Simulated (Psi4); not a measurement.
**Property calculation, with input and output: SiF$_{2}$**

- system: SiF$_{2}$, SMILES F[Si]F
- method: SCAN/aug-cc-pVTZ, RKS (Psi4 1.11)

The geometry comes from this level: PBE0-D4/def2-TZVP.

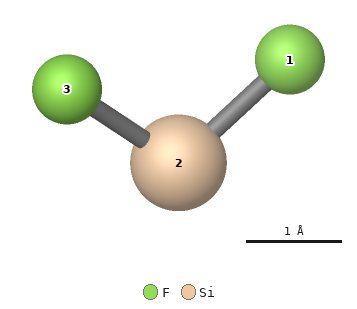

Figure 1. The structure (ball-and-stick view, seen at a tilt; atoms are numbered from 1 in the order of the input). Bond lengths as drawn: F–Si 1.60 Å.

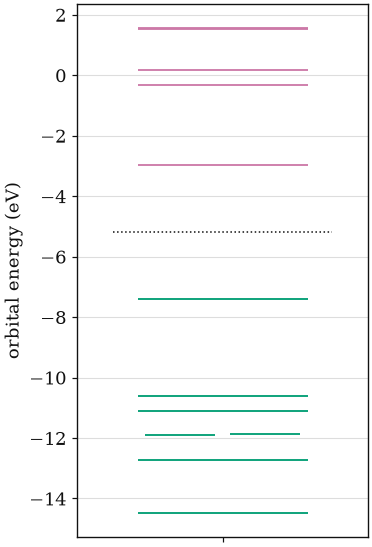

Figure 2. Orbital energies near the frontier; the dotted line parts filled from empty levels, and levels within 0.02 eV of each other stand side by side. Highest filled −7.39 eV, lowest empty −2.98 eV, 4.41 eV apart.

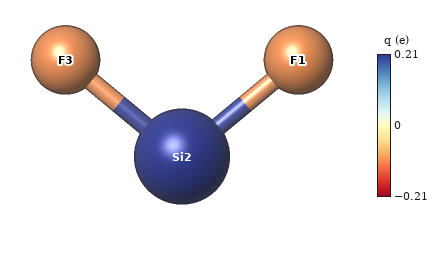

Figure 3. Löwdin charges, as the colour of each atom (ball-and-stick view, seen on its broad side; atoms are numbered from 1 in the order of the input). By element: F −0.10 and Si +0.20 e.

The input and output of the run follow.

Input (job.in)
```
memory 1.6 GB

molecule geom {
  F      0.31426145     2.35611053     0.43350317
  Si    -1.12419807    -0.08768329    -0.62379859
  F      0.80993662    -2.26842724     0.19029542
  units bohr
  symmetry c1
}

set {
  basis aug-cc-pVTZ
  reference rks
  puream true
  scf_type pk
  dft_radial_points 99
  dft_spherical_points 590
}

e, wfn = energy('scan', return_wfn=True)
oeprop(wfn, 'DIPOLE', 'QUADRUPOLE', 'MULLIKEN_CHARGES', 'LOWDIN_CHARGES', title='SCAN')
print_variables()
```

Run as:
```bash
psi4 -n 1 job.in job.out
```

What the program printed
```
Psi4 1.11 release

   => Loading Basis Set <=

    Name: AUG-CC-PVTZ
    Role: ORBITAL
    Keyword: BASIS

         ---------------------------------------------------------
                                   SCF
                              RKS Reference
                        1 Threads,   1525 MiB Core
         ---------------------------------------------------------

  ==> Geometry <==

    Molecular point group: c1
    Full point group: Cs

    Geometry (in Bohr), charge = 0, multiplicity = 1:

       Center              X                  Y                   Z               Mass
    ------------   -----------------  -----------------  -----------------  -----------------
         F            0.658573337206     2.379280510549    -0.000000000000    18.998403162730
         SI          -1.110675056577    -0.076109714679     0.000000000000    27.976926534650
         F            0.976999620983    -2.267201833308    -0.000000000000    18.998403162730

  Running in c1 symmetry.

  Rotational constants: A =      0.99991  B =      0.29216  C =      0.22610 [cm^-1]
  Rotational constants: A =  29976.59919  B =   8758.79541  C =   6778.26835 [MHz]
  Nuclear repulsion =  100.658413757844158

  Charge       = 0
  Multiplicity = 1
  Electrons    = 32
  Nalpha       = 16
  Nbeta        = 16

  ==> Algorithm <==

  SCF Algorithm Type is PK.
  DIIS enabled.
  MOM disabled.
  Fractional occupation disabled.
  Guess Type is SAD.
  Energy threshold   = 1.00e-06
  Density threshold  = 1.00e-06
  Integral threshold = 1.00e-12

  ==> Primary Basis <==

  Basis Set: AUG-CC-PVTZ
    Blend: AUG-CC-PVTZ
    Number of shells: 44
    Number of basis functions: 142
    Number of Cartesian functions: 169
    Spherical Harmonics?: true
    Max angular momentum: 3

  ==> DFT Potential <==

   => LibXC <=

    Version 7.1.2

   => Composite Functional: SCAN <=

    Deriv               =              1
    GGA                 =           TRUE
    Meta                =           TRUE

    Exchange Hybrid     =          FALSE
    MP2 Hybrid          =          FALSE

   => Exchange Functionals <=

    1.0000   XC_MGGA_X_SCAN

   => Correlation Functionals <=

    1.0000   XC_MGGA_C_SCAN

   => LibXC Density Thresholds  <==

    XC_MGGA_C_SCAN:  1.00E-15
    XC_MGGA_X_SCAN:  1.00E-15

   => Molecular Quadrature <=

    Radial Scheme          =       TREUTLER
    Pruning Scheme         =           NONE
    Nuclear Scheme         =       TREUTLER

    Blocking Scheme        =         OCTREE
    BS radius alpha        =              1
    Pruning alpha          =              1
    Radial Points          =             99
    Spherical Points       =            590
    Total Points           =         171990
    Total Blocks           =           1360
    Max Points             =            256
    Max Functions          =            142
    Weights Tolerance      =       1.00E-15

  ==> Integral Setup <==

  Using in-core PK algorithm.
   Calculation information:
      Number of atoms:                   3
      Number of AO shells:              44
      Number of primitives:            124
      Number of atomic orbitals:       169
      Number of basis functions:       142

      Integral cutoff                 1.00e-12
      Number of threads:                 1

  Performing in-core PK
  Using 103093562 doubles for integral storage.
  We computed 482640 shell quartets total.
  Whereas there are 490545 unique shell quartets.

  ==> DiskJK: Disk-Based J/K Matrices <==

    J tasked:                  Yes
    K tasked:                   No
    wK tasked:                  No
    Memory [MiB]:             1029
    Schwarz Cutoff:          1E-12

  Cached 7.2% of DFT collocation blocks in 0.121 [GiB].

  Minimum eigenvalue in the overlap matrix is 3.5551062798E-04.
  Reciprocal condition number of the overlap matrix is 6.1207222330E-05.
    Using symmetric orthogonalization.

  ==> Pre-Iterations <==

  SCF Guess: Superposition of Atomic Densities via on-the-fly atomic UHF (no occupation information).

   -------------------------
    Irrep   Nso     Nmo
   -------------------------
     A        142     142
   -------------------------
    Total     142     142
   -------------------------

  ==> Iterations <==

                        Total Energy        Delta E     RMS |[F,P]|

   @RKS iter SAD:  -488.82405479555825   -4.88824e+02   0.00000e+00
   @RKS iter   1:  -489.21280874979749   -3.88754e-01   4.37740e-03 DIIS/ADIIS
   @RKS iter   2:  -488.88144830921317    3.31360e-01   8.42055e-03 DIIS/ADIIS
   @RKS iter   3:  -489.32123359947218   -4.39785e-01   7.44448e-04 DIIS/ADIIS
   @RKS iter   4:  -489.32519828864304   -3.96469e-03   7.70103e-05 DIIS
   @RKS iter   5:  -489.32523063661046   -3.23480e-05   2.16405e-05 DIIS
   @RKS iter   6:  -489.32523413490850   -3.49830e-06   3.79664e-06 DIIS
   @RKS iter   7:  -489.32523425755949   -1.22651e-07   5.62637e-07 DIIS
  Energy and wave function converged.

  ==> Post-Iterations <==

   Electrons on quadrature grid:
      Ntotal   =   32.0000026284 ; deviation = 2.628e-06

    Orbital Energies [Eh]
    ---------------------

    Doubly Occupied:

       1A    -65.938004     2A    -24.506910     3A    -24.506888
       4A     -5.279029     5A     -3.625579     6A     -3.622107
       7A     -3.618430     8A     -1.182682     9A     -1.162279
      10A     -0.532062    11A     -0.467697    12A     -0.436897
      13A     -0.436766    14A     -0.408040    15A     -0.390043
      16A     -0.271691

    Virtual:

      17A     -0.109621    18A     -0.012308    19A      0.006735
      20A      0.055956    21A      0.056975    22A      0.064384
      23A      0.075659    24A      0.131205    25A      0.132075
      26A      0.135546    27A      0.136486    28A      0.167590
      29A      0.218473    30A      0.220015    31A      0.230674
      32A      0.244947    33A      0.248147    34A      0.251463
      35A      0.291072    36A      0.341115    37A      0.346112
      38A      0.347440    39A      0.355593    40A      0.376014
      41A      0.393802    42A      0.399051    43A      0.405820
      44A      0.433972    45A      0.494677    46A      0.497655
      47A      0.529234    48A      0.534229    49A      0.556513
      50A      0.562350    51A      0.705671    52A      0.774394
      53A      0.838807    54A      0.850435    55A      0.865153
      56A      0.893604    57A      0.899235    58A      0.908331
      59A      0.911964    60A      0.949707    61A      0.989183
      62A      1.053708    63A      1.099251    64A      1.118391
      65A      1.167586    66A      1.184924    67A      1.195347
      68A      1.261437    69A      1.262938    70A      1.264912
      71A      1.265907    72A      1.276917    73A      1.367700
      74A      1.371533    75A      1.431163    76A      1.463854
      77A      1.468119    78A      1.586913    79A      1.621658
      80A      1.662369    81A      2.069655    82A      2.121995
      83A      2.366014    84A      2.462842    85A      2.545382
      86A      2.574678    87A      2.620927    88A      2.632124
      89A      2.690214    90A      2.702567    91A      2.706704
      92A      2.708349    93A      2.735864    94A      2.756521
      95A      2.756959    96A      2.780009    97A      2.794345
      98A      2.876299    99A      2.902813   100A      2.974751
     101A      3.075384   102A      3.161400   103A      3.318007
     104A      3.338924   105A      3.374650   106A      3.420805
     107A      3.482370   108A      3.752062   109A      3.845654
     110A      4.677997   111A      4.922118   112A      4.975923
     113A      4.978389   114A      5.035261   115A      5.228990
     116A      5.340634   117A      8.453147   118A      8.470918
     119A      8.478466   120A      8.500076   121A      8.528911
     122A      8.531446   123A      8.639319   124A      8.642798
     125A      8.760844   126A      8.798898   127A      8.800872
     128A      8.804101   129A      8.825733   130A      8.839832
     131A      8.848866   132A      8.858953   133A      8.881566
     134A      8.910825   135A      8.934802   136A      8.959483
     137A      9.013520   138A      9.030666   139A      9.068754
     140A      9.118221   141A     13.594420   142A     13.964974

    Final Occupation by Irrep:
              A
    DOCC [    16 ]
    NA   [    16 ]
    NB   [    16 ]

  @RKS Final Energy:  -489.32523425755949

   => Energetics <=

    Nuclear Repulsion Energy =            100.6584137578441585
    One-Electron Energy =                -880.4541738854256891
    Two-Electron Energy =                 332.3187930701948289
    DFT Exchange-Correlation Energy =     -41.8482672001728346
    Empirical Dispersion Energy =           0.0000000000000000
    VV10 Nonlocal Energy =                  0.0000000000000000
    Total Energy =                       -489.3252342575594867

Computation Completed

Properties will be evaluated at   0.000000,   0.000000,   0.000000 [a0]

Properties computed using the SCF density matrix

 Multipole Moments:

 ------------------------------------------------------------------------------------
     Multipole            Electronic (a.u.)      Nuclear  (a.u.)        Total (a.u.)
 ------------------------------------------------------------------------------------

 L = 1.  Multiply by 2.5417464519 to convert [e a0] to [Debye]
 Dipole X            :          0.4436669           -0.8292942           -0.3856273
 Dipole Y            :          0.0303734           -0.0568279           -0.0264545
 Dipole Z            :          0.0000000            0.0000000            0.0000000
 Magnitude           :                                                    0.3865337

 ------------------------------------------------------------------------------------

	total time  =         32 seconds =       0.53 minutes

Properties will be evaluated at   0.000000,   0.000000,   0.000000 [a0]

Properties computed using the SCAN density matrix

 Multipole Moments:

 ------------------------------------------------------------------------------------
     Multipole            Electronic (a.u.)      Nuclear  (a.u.)        Total (a.u.)
 ------------------------------------------------------------------------------------

 L = 1.  Multiply by 2.5417464519 to convert [e a0] to [Debye]
 Dipole X            :          0.4436669           -0.8292942           -0.3856273
 Dipole Y            :          0.0303734           -0.0568279           -0.0264545
 Dipole Z            :          0.0000000            0.0000000            0.0000000
 Magnitude           :                                                    0.3865337

 L = 2.  Multiply by 1.3450342976 to convert [e a0^2] to [Debye ang]
 Quadrupole XX       :        -47.3474206           29.7646110          -17.5828096
 Quadrupole XY       :          4.7046850           -4.6496574            0.0550277
 Quadrupole XZ       :         -0.0000000           -0.0000000           -0.0000000
 Quadrupole YY       :       -115.6738870           97.2917167          -18.3821702
 Quadrupole YZ       :         -0.0000000            0.0000000           -0.0000000
 Quadrupole ZZ       :        -14.8898193            0.0000000          -14.8898193
 Traceless XX        :         11.9562883          -12.5874982           -0.6312099
 Traceless YY        :        -56.3701780           54.9396075           -1.4305705
 Traceless ZZ        :         44.4138897          -42.3521093            2.0617804

 ------------------------------------------------------------------------------------
  Mulliken Charges: (a.u.)
   Center  Symbol    Alpha    Beta     Spin     Total
       1     F     4.69889  4.69889  0.00000 -0.39778
       2    SI     6.60223  6.60223  0.00000  0.79554
       3     F     4.69888  4.69888  0.00000 -0.39776

   Total alpha = 16.00000, Total beta = 16.00000, Total charge =  0.00000

  Lowdin Charges: (a.u.)
   Center  Symbol    Alpha    Beta     Spin     Total
       1     F     4.55078  4.55078  0.00000 -0.10157
       2    SI     6.89844  6.89844  0.00000  0.20311
       3     F     4.55077  4.55077  0.00000 -0.10155

  Total alpha = 16.00000, Total beta = 16.00000, Total charge =  0.00000

  Variable Map:
  ----------------------------------------------------------------------------
  "CURRENT ENERGY"              =>    -489.325234257559
  "CURRENT REFERENCE ENERGY"    =>    -489.325234257559
  "DD SOLVATION ENERGY"         =>       0.000000000000
  "DFT FUNCTIONAL TOTAL ENERGY" =>    -489.325234257559
  "DFT TOTAL ENERGY"            =>    -489.325234257559
  "DFT VV10 ENERGY"             =>       0.000000000000
  "DFT XC ENERGY"               =>     -41.848267200173
  "GRID ELECTRONS ALPHA"        =>      16.000001314205
  "GRID ELECTRONS BETA"         =>      16.000001314205
  "GRID ELECTRONS TOTAL"        =>      32.000002628410
  "NUCLEAR REPULSION ENERGY"    =>     100.658413757844
  "ONE-ELECTRON ENERGY"         =>    -880.454173885426
  "PCM POLARIZATION ENERGY"     =>       0.000000000000
  "PE ENERGY"                   =>       0.000000000000
  "SCF ITERATION ENERGY"        =>    -489.325234257559
  "SCF ITERATIONS"              =>       7.000000000000
  "SCF TOTAL ENERGY"            =>    -489.325234257559
  "TWO-ELECTRON ENERGY"         =>     332.318793070195
  "XC GRID RADIAL POINTS"       =>      99.000000000000
  "XC GRID SPHERICAL POINTS"    =>     590.000000000000
  "XC GRID TOTAL POINTS"        =>  171990.000000000000

  Array Variable Map:
  ----------------------------------------------------------------------------
  "CURRENT DIPOLE"              =>      -0.385627317448 ... 0.000000000000 1 by 3
  "SCAN DIPOLE"                 =>      -0.385627317448 ... 0.000000000000 1 by 3
  "SCAN QUADRUPOLE"             =>     -17.582809589435 ... -14.889819294713 1 by 6
  "SCF DIPOLE"                  =>      -0.385627317448 ... 0.000000000000 1 by 3
  "SCF TOTAL ENERGIES"          =>    -488.824054795558 ... -489.325234257559 1 by 8

    Psi4 run time: 0:00:32.23
```

Summary

| quantity | value |
| --- | --- |
| outcome | converged |
| total energy | −489.325234 hartree |
| basis functions | 142 |
| HOMO | −7.39 eV |
| LUMO | −2.98 eV |
| dipole moment | 0.98 D |
| hardware | 1 thread of AMD EPYC (Zen 3), 128 GiB of memory available, shared host |
| wall time | 34 s |
| peak memory | 1.3 GiB |
